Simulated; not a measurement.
# Bands of Ge(111)-(1x1)-I, top site, H below along high-symmetry lines

Ge(111)-(1x1)-I, top site, H below as a slab 18 Å thick; a = 4.002 Å in the plane. These bands were computed with PBE and spin–orbit coupling (a plane-wave cutoff of 420 eV and 12 × 12 × 1 k-points). Zero is the top of the valence band.

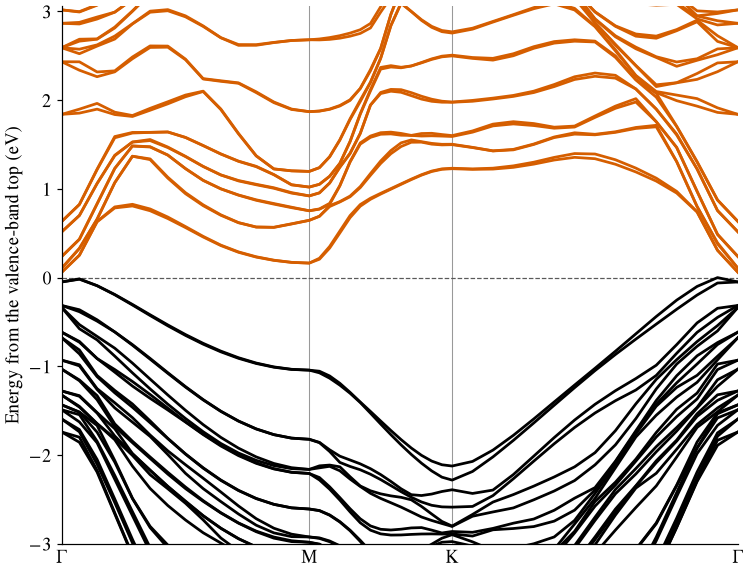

Along this path the valence-band top lies between Γ and K (about 7 % of the way from Γ) and the conduction-band bottom at Γ. The gap between them is 0.06 eV and indirect; the smallest vertical gap is 0.11 eV, at Γ. Another maximum, between Γ and M (about 7 % of the way from Γ), lies only 15 meV lower. Its gap isn't that of the bulk: the slab is thin and has surfaces.

Measured cost: 7.6 min on 4 threads of Intel Xeon Platinum 8559C (Emerald Rapids), shared host (SCF and bands, PBE, spin-orbit, Ge10HI, 12 atoms, k-mesh 12×12×1, cutoff 420 eV).
